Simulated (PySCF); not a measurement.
**BH2F (SMILES [H]B([H])F): CCSDT/STO-6G**

What is the energy change on altering one bond length of BH2F at CCSDT/STO-6G? 

Program for the calculation: PySCF 2.14.0.

9 further runs of the same task are left out: 9 set aside as unsound or not needed.

### Step 1. The molecule

The species is BH2F (4 atoms), meant as a singlet with charge 0. As SMILES, `[H]B([H])F`. The shape is that of a GFN2-xTB optimisation.

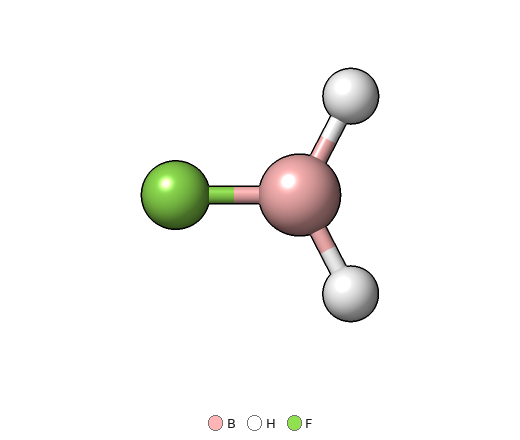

The structure, seen from a chosen angle (boron pink, hydrogen white, fluorine green).

### Step 2. The energy at CCSDT/STO-6G

Contents of geometry.xyz:

```xyz
4
BFH2
B      0.029990     0.049200     0.000600
H      1.198420    -0.033970     0.015630
H     -0.578270     1.050180    -0.019450
F     -0.650140    -1.065400     0.003230
```

Contents of calc.py:

```python
# BH2F
from pyscf import gto, scf, cc

mol = gto.M(
    atom='geometry.xyz',
    charge=0,
    verbose=4,
    basis='sto-6g',
    max_memory=1860,
)

mf = scf.RHF(mol)
mf.conv_tol = 1e-10
mf.kernel()
if not mf.converged:
    mf = mf.newton().run(mf.mo_coeff, mf.mo_occ)

mycc = cc.CCSDT(mf, frozen=2)
mycc.kernel()
etot = mycc.e_tot
print('E(%s) = %.9f' % ('CCSDT', etot))
```

The run is started by

```bash
$ OMP_NUM_THREADS=1 python calc.py
```

Log:

```text
PySCF version 2.14.0

[INPUT] num. atoms = 4
[INPUT] num. electrons = 16
[INPUT] charge = 0
[INPUT] spin (= nelec alpha-beta = 2S) = 0
[INPUT] symmetry False subgroup None
[INPUT] Mole.unit = angstrom
[INPUT] Symbol           X                Y                Z      unit          X                Y                Z       unit  Magmom
[INPUT]  1 B      0.029990000000   0.049200000000   0.000600000000 AA    0.056672886476   0.092974525329   0.001133835675 Bohr   0.0
[INPUT]  2 H      1.198420000000  -0.033970000000   0.015630000000 AA    2.264685582201  -0.064193996451   0.029536419327 Bohr   0.0
[INPUT]  3 H     -0.578270000000   1.050180000000  -0.019450000000 AA   -1.092771926052   1.984552581496  -0.036755173123 Bohr   0.0
[INPUT]  4 F     -0.650140000000  -1.065400000000   0.003230000000 AA   -1.228586542625  -2.013314213112   0.006103815382 Bohr   0.0

[... 44 lines left out ...]
converged SCF energy = -124.785265133993
[... 16 lines left out ...]
WARN: A large `blksize` is being used, which may cause large memory consumption
[... 3 lines left out ...]
WARN: A large `blksize_oovv` is being used, which may cause large memory consumption
[... 3 lines left out ...]
WARN: A large `blksize_oooo` is being used, which may cause large memory consumption
[... 13 lines left out ...]
Init t2, MP2 energy = -124.846401585608  E_corr(MP2) -0.061136451615
[... 14 lines left out ...]
RCCSDT converged
[... 3 lines left out ...]
E(CCSDT) = -124.867432697
```

It took 0.74 s on 1 thread of Intel Xeon Platinum 8488C (Sapphire Rapids), shared host; peak memory 0.1 GiB.

### Step 3. The distorted shape at the same level

Contents of run.py:

```python
from pyscf import gto, scf, cc

mol = gto.Mole()
mol.atom = '''
B    0.151660  -0.151026   0.004611
H    1.320090  -0.234196   0.019641
H   -0.578270   1.050180  -0.019450
F   -0.528470  -1.265626   0.007241
'''
mol.charge = 0
mol.spin = 0
mol.verbose = 3
mol.max_memory = 1860
mol.basis = 'sto-6g'
mol.build()

calc0 = scf.RHF(mol)
calc0.conv_tol = 1e-10
calc0.kernel()
if not calc0.converged:
    calc0 = calc0.newton().run(calc0.mo_coeff, calc0.mo_occ)

mycc = cc.CCSDT(calc0, frozen=2)
mycc.kernel()
energy = mycc.e_tot
print('Final energy', energy)
```

The run is started by

```bash
$ OMP_NUM_THREADS=1 python run.py
```

Log:

```text
converged SCF energy = -124.757021841444
_make_eris_incore_RCCSDT

WARN: A large `blksize` is being used, which may cause large memory consumption
      for storing contraction intermediates. If memory is sufficient, consider using
      `pyscf.cc.rccsdt_highm.RCCSDT` instead.

WARN: A large `blksize_oovv` is being used, which may cause large memory consumption
      for storing contraction intermediates. If memory is sufficient, consider using
      `pyscf.cc.rccsdt_highm.RCCSDT` instead.

WARN: A large `blksize_oooo` is being used, which may cause large memory consumption
      for storing contraction intermediates. If memory is sufficient, consider using
      `pyscf.cc.rccsdt_highm.RCCSDT` instead.

RCCSDT converged
E(RCCSDT) = -124.847787331552   E_corr = -0.09076549010808524
E_corr(same-spin) = -0.0116399218382427
E_corr(oppo-spin) = -0.0791255682698426
Final energy -124.84778733155196
```

Wall time 0.78 s (1 thread of Intel Xeon Platinum 8488C (Sapphire Rapids), shared host); peak memory 0.1 GiB.

### Step 4. Outcome

At CCSDT/STO-6G, 2 core orbitals frozen:

```
                                                         quantity          value
                                        first shape: total energy  -124.86743 Eh
                first shape: dipole moment (Hartree–Fock density)         0.25 D
                 first shape: HOMO energy (Hartree–Fock orbitals)      -11.23 eV
                 first shape: LUMO energy (Hartree–Fock orbitals)        7.33 eV
               first shape: HOMO–LUMO gap (Hartree–Fock orbitals)       18.56 eV
         first shape: correlation energy (2 core orbitals frozen)      -82.2 mEh
                                       first shape: T1 diagnostic          0.020
                                    distorted shape: total energy  -124.84779 Eh
            distorted shape: dipole moment (Hartree–Fock density)         0.23 D
             distorted shape: HOMO energy (Hartree–Fock orbitals)      -10.53 eV
             distorted shape: LUMO energy (Hartree–Fock orbitals)        7.37 eV
           distorted shape: HOMO–LUMO gap (Hartree–Fock orbitals)       17.89 eV
     distorted shape: correlation energy (2 core orbitals frozen)      -90.8 mEh
                                   distorted shape: T1 diagnostic          0.020
energy change with the B1–H3 bond stretched from 1.171 to 1.406 Å       0.535 eV
```

What this shows: With the B1–H3 bond stretched from 1.171 to 1.406 Å the energy rises by 0.53 eV (12.3 kcal/mol). The first shape isn't relaxed at this level, so the change isn't measured from a minimum. The minimal basis adds a large error of its own. Mulliken charges (first shape) of the mean-field density run from -0.19 on F4 to +0.35 on B1; they depend strongly on the basis.
